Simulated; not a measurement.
# Wannier-function calculation, with input and output: WS2

System: WS2 (P6₃/mmc, 6 atoms in the cell).
Method: DFT, PBE, plane waves, PAW, no spin polarisation.

The structure was built on a prototype by a generator. Some settings of this run were made unusual or wrong on purpose. The geometry comes from this level: r2scan-rvv10. Figures and captions count atoms from 1; the log counts them from 0 in places.

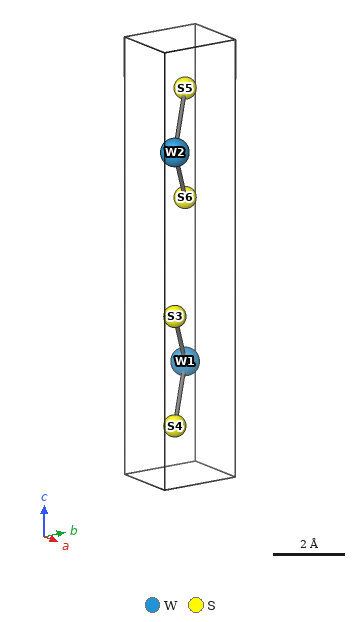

The structure (ball-and-stick view of the cell of the calculation, seen slightly off an axis; atoms are numbered from 1 in the order of the input). Near neighbours in the crystal (not all of them lie inside the picture): W has 6 S at 2.41 Å; S has 3 W at 2.41 Å.

**Input file**
```yaml
crystal:
  lattice:
    - [3.1699463355, 0.0, 0.0]
    - [-1.5849731677, 2.7452540551, 0.0]
    - [0.0, 0.0, 12.4910704279]
  atoms:
    - { symbol: W, position: [0.3333333333, 0.6666666667, 0.25] }
    - { symbol: W, position: [0.6666666667, 0.3333333333, 0.75] }
    - { symbol: S, position: [0.6666666667, 0.3333333333, 0.3751079148] }
    - { symbol: S, position: [0.6666666667, 0.3333333333, 0.1248920852] }
    - { symbol: S, position: [0.3333333333, 0.6666666667, 0.8751079148] }
    - { symbol: S, position: [0.3333333333, 0.6666666667, 0.6248920852] }
kpoints:
  mp_grid: { grid: [9, 9, 2] }
  band_path:
    path:
      - [[0.0, 0.0, 0.0], [0.5, 1.067932489033e-17, 0.0], [0.3333333333333, 0.3333333333333, 0.0], [0.0, 0.0, 0.0], [0.0, 0.0, 0.5], [0.5, 1.067932489033e-17, 0.5], [0.3333333333333, 0.3333333333333, 0.5], [0.0, 0.0, 0.5]]
      - [[0.5, 1.067932489033e-17, 0.5], [0.5, 1.067932489033e-17, 0.0]]
      - [[0.3333333333333, 0.3333333333333, 0.5], [0.3333333333333, 0.3333333333333, 0.0]]
    npoints: 10
hamiltonian:
  xc: pbe
scf:
  occupations: { method: fixed }
  n_extra_bands: 6
output:
  forces: false
  stress: false
  eigenvalues: true
  wannier:
    kmesh: [1, 1, 1]
    projections: [{ species: W, l: d, shell: 5 }, { species: S, l: p, shell: 3 }]
    minimise: true
    write_hr: true
    conv_tol: 1.0e-08
    max_iter: 1000
  write_density: true
  write_potential: true
  elf: true
  volumetric_format: npy
```

**File wannier.win**
```
! dft wannier90 interface
! projections by site (counted from 0) and shell: 0 5D, 1 5D, 2 3P, 3 3P, 4 3P, 5 3P
! states of the run's bands (counted from 1): combinations of 9-34
! their least projectability: 0.8582
num_bands = 22
num_wann  = 22
num_iter  = 2000
conv_tol = 1e-8
conv_window = 5
guiding_centres = true
write_hr = true

begin unit_cell_cart
Ang
       3.1699463354558968  -2.8867494987115665e-11                      0.0
      -1.5849731677029484       2.7452540551526288                      0.0
                      0.0                      0.0            12.4910704279
end unit_cell_cart

begin atoms_frac
W         0.3333333333333333       0.6666666666666666                     0.25
W         0.6666666666666666       0.3333333333333333                     0.75
S         0.6666666666666666       0.3333333333333333             0.3751079148
S         0.6666666666666666       0.3333333333333333             0.1248920852
S         0.3333333333333333       0.6666666666666666             0.8751079148
S         0.3333333333333333       0.6666666666666666             0.6248920852
end atoms_frac

mp_grid = 1 1 1
```

Run as:
```bash
dft run input.yaml --threads 4 --pin off --max-ram 5529MiB --backend cpu --events-out ev --progress --plain --runs-dir out
```

**Output**
```
scf.n_extra_bands = 6 over 26 filled bands (N_el = 52.0): the run solves 32 bands
Engine: dft, aarch64-unknown-linux-gnu
Pseudopotentials: kind: paw
Pseudopotential: W, paw, valence charge 14, recommended cutoff 420 eV (normal), W.paw
Pseudopotential: S, paw, valence charge 6, recommended cutoff 420 eV (normal), S.paw
Functional definition: PBE
  parameter kappa = 0.804
  parameter beta = 0.06672455060314922
  exchange = pbe_x(kappa = kappa, mu = beta*pi^2/3)
  correlation = pbe_c(beta = beta)
Crystal: 6 atoms, lattice volume = 108.701 Å³
Basis set: ecut = 420 eV, 2105 PW (Γ)
Bands: 32, of which v1, the nominal top of the filled ones, is band 26 counted from 1 (25 counted from 0)
Symmetry: 24 space group operations
Space group: P63/mmc (ITA 194), of the structure as read, at distance tolerance 4.8e-5 Å
k-points: 24 of 162
Non-local potential: W, projectors of the file, l = 0: 3, l = 1: 2, l = 2: 2, l = 3: 1
Non-local potential: S, projectors of the file, l = 0: 2, l = 1: 2, l = 2: 2
PAW form: soft (Blöchl's): semilocal exchange-correlation on the pseudo side does not see the compensation charge
PAW one-centre angular grid: W, 590 points (default); XC on 64 Gauss nodes
PAW one-centre angular grid: S, 110 points (default); XC on 64 Gauss nodes
Initial density: superposition of atomic densities (neutral atoms: chi_scale 0, normalization atom), corrected by the library's trained network
Initial wavefunctions: pseudopotential atomic-orbital guess
Functional: x = pbe(κ = 0.804, μ = 0.2195149727645171), c = pbe(β = 0.06672455060314922)
SCF iter   1: F=—  HF=-24382.779979 eV  |F-HF|=—  |Δ(HF+E_count)|=         —  Δρ=5.15e-3  dr2=1.66e-2  ethr=1.77e-3  ⟨swp⟩=5.0  Hψ=3084  notcnv=0  defer=68
preconditioner: auto → Resta (q_TF=auto, 2.413 Å⁻¹)  ε∞=7.4  [insulator: Δε(μ)=1.140 eV  Ē_g=8.416 eV  n_scr=26 (ndim 8)  ℏωp=21.4 eV  f_vac=0.024  ε∞_Penn≈7.4]
SCF iter   2: F=—  HF=-24382.784425 eV  |F-HF|=—  |Δ(HF+E_count)|=   4.45e-3  Δρ=2.75e-3  dr2=2.15e-3  ethr=3.19e-5  ⟨swp⟩=2.0  Hψ=1271  notcnv=0  defer=92
SCF iter   3: F=—  HF=-24382.788107 eV  |F-HF|=—  |Δ(HF+E_count)|=   3.68e-3  Δρ=1.23e-3  dr2=4.73e-4  ethr=4.14e-6  ⟨swp⟩=2.0  Hψ=1109  notcnv=0  defer=94
SCF iter   4: F=—  HF=-24382.789096 eV  |F-HF|=—  |Δ(HF+E_count)|=   9.89e-4  Δρ=6.38e-5  dr2=5.05e-6  ethr=9.10e-7  ⟨swp⟩=2.0  Hψ=1190  notcnv=0  defer=94
SCF iter   5: F=—  HF=-24382.789094 eV  |F-HF|=—  |Δ(HF+E_count)|=   1.69e-6  Δρ=1.30e-5  dr2=2.04e-7  ethr=9.70e-9  ⟨swp⟩=2.0  Hψ=1253  notcnv=0  defer=39
SCF iter   6: F=-24382.789094 eV  HF=-24382.789094 eV  |F-HF|=1.15e-8  |Δ(HF+E_count)|=   6.03e-8  Δρ=4.18e-6  dr2=2.69e-8  ethr=1.92e-10  ⟨swp⟩=7.9  Hψ=2534  notcnv=0
SCF 1 converged in 6 iterations: F = -24382.789094 eV  dr2 = 2.69e-8
  greatest PAW one-centre occupation: 1.000 electrons in one spin orbital (limit 2), on the W atom at site 1 (counted from 0), in its partial waves of l = 0
NSCF: frozen V_eff on 93 k-points
NSCF: frozen V_eff on 1 k-points
NSCF: frozen V_eff on 1 k-points
SCF converged after 6 iterations
Free energy (F): -24382.789094 eV
Harris-Foulkes:  -24382.789094 eV  (|F-HF|=1.15e-8)
Internal energy: -24382.789094 eV  (E = F + TS)
E sigma→0 (E₀):  -24382.789094 eV
Fermi energy:    11.367236 eV
--- Per-component energies (eV) ---
  E_band       = -390.632873
  E_kinetic    = 1333.761772
  E_local      = -3634.438412  (includes V_loc(G=0)·N_el)
  E_nonlocal   = 114.752593
  E_hartree    = 1448.139115
  E_xc         = -924.811955
  E_vxc        = -830.744766  (∫ρ·V_xc dr)
  E_paw        = -19526.319269  (= ΣΔE_a)
  E_vpaw       = -270.244960  (= ΣTr[D̂ρ^β])
  E_aug_tail   = -0.000128  (compensation charges beyond the density's cutoff)
  E_ewald      = -3193.872809
  E_smearing   = -0.000000  (= −TS)
  E_closure    = 0.000000  (closes the sum)
  Σ components = -24382.789094   (vs F -24382.789094, Δ=0.00e0)
--- Band table (eV; the first three rows and the last of 24) ---
  k-point 0: bands = ["-63.1811", "-63.1811", "-27.4731", "-27.4731", "-27.3094", "-27.3094", "-27.3094", "-27.3094", "-4.2014", "-4.0155", "-2.6203", "-2.2611", "3.8563", "4.7746", "7.6824", "7.8418", "7.8418", "7.8531", "7.8531", "9.0799", "9.0799", "9.1224", "9.1224", "9.7872", "10.2501", "11.3672", "13.6479", "13.6479", "13.6558", "13.6558", "13.7430", "13.7430"]
  k-point 1: bands = ["-63.1811", "-63.1811", "-27.4731", "-27.4731", "-27.3094", "-27.3094", "-27.3094", "-27.3094", "-4.1168", "-4.1168", "-2.4352", "-2.4352", "4.2593", "4.2593", "7.8474", "7.8474", "7.8474", "7.8474", "8.5473", "8.5473", "9.1011", "9.1011", "9.1011", "9.1011", "11.0564", "11.0564", "13.6446", "13.6446", "13.6446", "13.6446", "13.8260", "13.8260"]
  k-point 2: bands = ["-63.1790", "-63.1790", "-27.4655", "-27.4655", "-27.3513", "-27.3513", "-27.3191", "-27.3191", "-3.9963", "-3.8108", "-2.5363", "-2.1965", "4.0991", "5.0147", "7.3298", "7.3555", "7.3557", "8.0373", "8.0573", "8.3805", "8.7688", "8.8179", "9.1426", "9.9903", "10.2491", "10.9894", "13.3355", "13.5037", "13.5539", "13.6191", "13.6466", "13.7349"]
  k-point 23: bands = ["-63.1610", "-63.1610", "-27.5704", "-27.5704", "-27.5351", "-27.5351", "-27.3998", "-27.3998", "-1.6251", "-1.6251", "-1.5223", "-1.5223", "4.8964", "4.8964", "5.3110", "5.3110", "6.2022", "6.2022", "6.6712", "6.6712", "7.5842", "7.5842", "8.3224", "8.3224", "10.7178", "10.7178", "12.5843", "12.5843", "14.0216", "14.0216", "14.7966", "14.7966"]
Wannier search: line search 1 of at most 1000: gauge-dependent spread (as the search counts it) 0.9162519 Å², largest recent change 1.3e-1 Å² and fall left 5.8e-4 Å² against conv_tol 1.0e-8 Å², 0 stops escaped
WARN: [file] 60 periodic images of 44 elements of H(R) lie 4.88e-4 to 1.95e-3 Å beyond their element's nearest image, near the 9.77e-4 Å window within which an element is shared among its images; whether they share it moves the interpolated H(k) by 4.7e0 eV (Frobenius norm, root mean square over the Brillouin zone); at the model's own mesh points H(k) does not change
```

**File rho_z.tsv**
```
# z_ang	rho[e/angstrom^3]
# format = dft-planar-average/11
# lattice	3.169946335	-0.000000000	0.000000000
# lattice	-1.584973168	2.745254055	0.000000000
# lattice	0.000000000	0.000000000	12.491070428
# sites	6
# site	74	0.000000000	1.830169370	3.122767607
# site	74	1.584973168	0.915084685	9.368302821
# site	16	1.584973168	0.915084685	4.685499382
# site	16	1.584973168	0.915084685	1.560035832
# site	16	0.000000000	1.830169370	10.931034596
# site	16	0.000000000	1.830169370	7.805571046
0.000000	4.175599e-2
0.138790	4.589392e-2
0.277579	5.890036e-2
0.416369	8.273932e-2
0.555159	1.201663e-1
0.693948	1.733658e-1
0.832738	2.399470e-1
0.971528	3.097596e-1
1.110317	3.678324e-1
1.249107	4.044420e-1
1.387897	4.241232e-1
1.526686	4.415293e-1
1.665476	4.666680e-1
1.804266	4.944662e-1
1.943055	5.119220e-1
2.081845	5.143259e-1
2.220635	5.203692e-1
2.359424	5.688250e-1
2.498214	6.884788e-1
2.637004	8.669745e-1
2.775793	1.047523e0
2.914583	1.170931e0
3.053373	1.223396e0
3.192162	1.223396e0
3.330952	1.170931e0
3.469742	1.047523e0
3.608531	8.669745e-1
3.747321	6.884788e-1
3.886111	5.688250e-1
4.024900	5.203692e-1
4.163690	5.143259e-1
4.302480	5.119220e-1
4.441269	4.944662e-1
4.580059	4.666680e-1
4.718849	4.415293e-1
4.857638	4.241232e-1
4.996428	4.044420e-1
5.135218	3.678324e-1
5.274008	3.097596e-1
5.412797	2.399470e-1
5.551587	1.733658e-1
5.690377	1.201663e-1
5.829166	8.273932e-2
5.967956	5.890036e-2
6.106746	4.589392e-2
6.245535	4.175599e-2
6.384325	4.589392e-2
6.523115	5.890036e-2
6.661904	8.273932e-2
6.800694	1.201663e-1
6.939484	1.733658e-1
7.078273	2.399470e-1
7.217063	3.097596e-1
7.355853	3.678324e-1
7.494642	4.044420e-1
7.633432	4.241232e-1
7.772222	4.415293e-1
7.911011	4.666680e-1
8.049801	4.944662e-1
8.188591	5.119220e-1
8.327380	5.143259e-1
8.466170	5.203692e-1
8.604960	5.688250e-1
8.743749	6.884788e-1
8.882539	8.669745e-1
9.021329	1.047523e0
9.160118	1.170931e0
9.298908	1.223396e0
9.437698	1.223396e0
9.576487	1.170931e0
9.715277	1.047523e0
9.854067	8.669745e-1
9.992856	6.884788e-1
10.131646	5.688250e-1
10.270436	5.203692e-1
10.409225	5.143259e-1
10.548015	5.119220e-1
10.686805	4.944662e-1
10.825594	4.666680e-1
10.964384	4.415293e-1
11.103174	4.241232e-1
11.241963	4.044420e-1
11.380753	3.678324e-1
11.519543	3.097596e-1
11.658332	2.399470e-1
11.797122	1.733658e-1
11.935912	1.201663e-1
12.074701	8.273932e-2
12.213491	5.890036e-2
12.352281	4.589392e-2
```

**File v_z.tsv**
```
# z_ang	v_es[eV]	v_tot[eV]
# format = dft-planar-average/11
# xc	pbe
# density_cutoff_ev	1680
# datasets	W=:simpson_from_first_knot:soft	S=:simpson_from_first_knot:soft
# lattice	3.169946335	-0.000000000	0.000000000
# lattice	-1.584973168	2.745254055	0.000000000
# lattice	0.000000000	0.000000000	12.491070428
# sites	6
# site	74	0.000000000	1.830169370	3.122767607
# site	74	1.584973168	0.915084685	9.368302821
# site	16	1.584973168	0.915084685	4.685499382
# site	16	1.584973168	0.915084685	1.560035832
# site	16	0.000000000	1.830169370	10.931034596
# site	16	0.000000000	1.830169370	7.805571046
0.000000	1.571862e1	1.059040e1
0.138790	1.564506e1	1.036948e1
0.277579	1.540827e1	9.666119e0
0.416369	1.496334e1	8.583712e0
0.555159	1.422646e1	7.085882e0
0.693948	1.301878e1	4.974565e0
0.832738	1.107420e1	2.108031e0
0.971528	8.562401e0	-1.253383e0
1.110317	6.158898e0	-4.437204e0
1.249107	4.434783e0	-6.957989e0
1.387897	3.419270e0	-8.681246e0
1.526686	2.875577e0	-9.710811e0
1.665476	2.624288e0	-1.015850e1
1.804266	2.624077e0	-1.009165e1
1.943055	2.944434e0	-9.559797e0
2.081845	3.579629e0	-8.780121e0
2.220635	3.928412e0	-8.468607e0
2.359424	3.159366e0	-9.437110e0
2.498214	1.150754e0	-1.187114e1
2.637004	-1.455718e0	-1.507835e1
2.775793	-3.932628e0	-1.817781e1
2.914583	-5.821153e0	-2.054819e1
3.053373	-6.833347e0	-2.182618e1
3.192162	-6.833347e0	-2.182618e1
3.330952	-5.821153e0	-2.054819e1
3.469742	-3.932628e0	-1.817781e1
3.608531	-1.455718e0	-1.507835e1
3.747321	1.150754e0	-1.187114e1
3.886111	3.159366e0	-9.437110e0
4.024900	3.928412e0	-8.468607e0
4.163690	3.579629e0	-8.780121e0
4.302480	2.944434e0	-9.559797e0
4.441269	2.624077e0	-1.009165e1
4.580059	2.624288e0	-1.015850e1
4.718849	2.875577e0	-9.710811e0
4.857638	3.419270e0	-8.681246e0
4.996428	4.434783e0	-6.957989e0
5.135218	6.158898e0	-4.437204e0
5.274008	8.562401e0	-1.253383e0
5.412797	1.107420e1	2.108031e0
5.551587	1.301878e1	4.974565e0
5.690377	1.422646e1	7.085882e0
5.829166	1.496334e1	8.583712e0
5.967956	1.540827e1	9.666119e0
6.106746	1.564506e1	1.036948e1
6.245535	1.571862e1	1.059040e1
6.384325	1.564506e1	1.036948e1
6.523115	1.540827e1	9.666119e0
6.661904	1.496334e1	8.583712e0
6.800694	1.422646e1	7.085882e0
6.939484	1.301878e1	4.974565e0
7.078273	1.107420e1	2.108031e0
7.217063	8.562401e0	-1.253383e0
7.355853	6.158898e0	-4.437204e0
7.494642	4.434783e0	-6.957989e0
7.633432	3.419270e0	-8.681246e0
7.772222	2.875577e0	-9.710811e0
7.911011	2.624288e0	-1.015850e1
8.049801	2.624077e0	-1.009165e1
8.188591	2.944434e0	-9.559797e0
8.327380	3.579629e0	-8.780121e0
8.466170	3.928412e0	-8.468607e0
8.604960	3.159366e0	-9.437110e0
8.743749	1.150754e0	-1.187114e1
8.882539	-1.455718e0	-1.507835e1
9.021329	-3.932628e0	-1.817781e1
9.160118	-5.821153e0	-2.054819e1
9.298908	-6.833347e0	-2.182618e1
9.437698	-6.833347e0	-2.182618e1
9.576487	-5.821153e0	-2.054819e1
9.715277	-3.932628e0	-1.817781e1
9.854067	-1.455718e0	-1.507835e1
9.992856	1.150754e0	-1.187114e1
10.131646	3.159366e0	-9.437110e0
10.270436	3.928412e0	-8.468607e0
10.409225	3.579629e0	-8.780121e0
10.548015	2.944434e0	-9.559797e0
10.686805	2.624077e0	-1.009165e1
10.825594	2.624288e0	-1.015850e1
10.964384	2.875577e0	-9.710811e0
11.103174	3.419270e0	-8.681246e0
11.241963	4.434783e0	-6.957989e0
11.380753	6.158898e0	-4.437204e0
11.519543	8.562401e0	-1.253383e0
11.658332	1.107420e1	2.108031e0
11.797122	1.301878e1	4.974565e0
11.935912	1.422646e1	7.085882e0
12.074701	1.496334e1	8.583712e0
12.213491	1.540827e1	9.666119e0
12.352281	1.564506e1	1.036948e1
```

**File wannier.spreads.toml**
```
omega_i_ang2 = 17.024793366811263
omega_d_ang2 = 0.010358996594409637
omega_od_ang2 = 0.7715179740434711
omega_total_ang2 = 17.806670337449145
least_projectability = 0.85821643991585
b_vectors_match_mmn = true
n_iter = 95
converged = true
rejected_fitted_steps = 0

[[wannier]]
r = [1.581236690187896, 0.9103687287756906, 4.641880139861267]
spread = 0.6043520174051196

[[wannier]]
r = [1.5812360355659987, 0.9103692912567024, 1.6036550573411008]
spread = 0.6043520660925559

[[wannier]]
r = [-0.0037370951827018105, 1.8348848131740108, 10.887415369699024]
spread = 0.6043520679236565

[[wannier]]
r = [-0.0037370986339144664, 1.834884808864963, 7.84919027199077]
spread = 0.604352068348561

[[wannier]]
r = [0.002216035171687347, 1.8245752863656992, 7.849190367350935]
spread = 0.6043523040374197

[[wannier]]
r = [0.0022160299175659924, 1.8245752857181319, 10.887415274721086]
spread = 0.6043523048105328

[[wannier]]
r = [1.5871892610858578, 0.9206787481286678, 1.6036551541538617]
spread = 0.6043523061565663

[[wannier]]
r = [1.5871884456670973, 0.9206790412026148, 4.641880076609251]
spread = 0.6043523554985377

[[wannier]]
r = [1.5593689641325315, 0.9003014181790121, 9.368302821508072]
spread = 0.7257737343204411

[[wannier]]
r = [-0.02560464397473973, 1.8449518673599283, 3.122767608435597]
spread = 0.7257737459722655

[[wannier]]
r = [1.5880828599447434, 0.9456998193883637, 9.36830281904373]
spread = 0.7267246686260194

[[wannier]]
r = [0.003109159855244623, 1.7995540839864326, 3.1227675709086773]
spread = 0.7267247761514248

[[wannier]]
r = [0.028068205934863342, 1.8427841037567416, 3.12276764099759]
spread = 0.7267250400848884

[[wannier]]
r = [1.6130412282160234, 0.9024694078654383, 9.368302819717899]
spread = 0.7267251608921015

[[wannier]]
r = [1.5664759851468888, 0.9819938659682543, 9.368302822030968]
spread = 0.9361371930839653

[[wannier]]
r = [-0.018497177610907807, 1.7632600924866457, 3.1227676432614437]
spread = 0.9361372712013853

[[wannier]]
r = [0.04869626772964207, 1.8796430244900906, 3.1227675716589505]
spread = 0.9361372989388901

[[wannier]]
r = [1.6336695221681734, 0.8656109853172588, 9.368302822586173]
spread = 0.9361373774304695

[[wannier]]
r = [1.5831888376884384, 0.9161166553406214, 4.789589258033939]
spread = 1.2172141444470341

[[wannier]]
r = [1.5831880648244943, 0.916115317306031, 1.4559459561156622]
spread = 1.217214144670928

[[wannier]]
r = [-0.001785056412056518, 1.8291386551369389, 7.701481170435819]
spread = 1.2172141454415097

[[wannier]]
r = [-0.0017850511476281724, 1.82913864667468, 11.035124471235713]
spread = 1.21721414591498

[[curvature_check]]
after_line_search = 23
omega_tilde_before_ang2 = 0.8541645947791001
krylov_steps = 70
lowest_ritz_value_ang2 = -0.14618264765568106
residual_ang2 = 2.090381811583149e-17
settled = true
first_negative_step = 3
curvature_along_ang2 = -0.14523594601634782
angle_rad = 0.8863131359838564
omega_tilde_after_ang2 = 0.7895201610682911
outcome = "escaped"

[[curvature_check]]
after_line_search = 95
omega_tilde_before_ang2 = 0.7818769706378808
krylov_steps = 51
lowest_ritz_value_ang2 = 0.00023454797842344926
residual_ang2 = 6.145630485874535e-13
settled = true
outcome = "no-negative-curvature"
```

**Outcome**

```csv
quantity,value
outcome,converged
space group (tolerance 0.01 Å),P6₃/mmc (194)
electrons treated,52
free energy,−24382.7891 eV
total spread of the Wannier functions,17.807 Å²
Fermi energy,11.367 eV
gap on the k-point mesh,1.15 eV
hardware,"4 threads of Arm Neoverse N1, 16 GiB of memory available, shared host"
wall time,5.7 s (CPU time 20 s)
peak memory,0.45 GiB
```

**Diagnosis**

Some settings of this run were drawn to be unusual or wrong. It converged; results that depend on the unusual settings are not reference values.
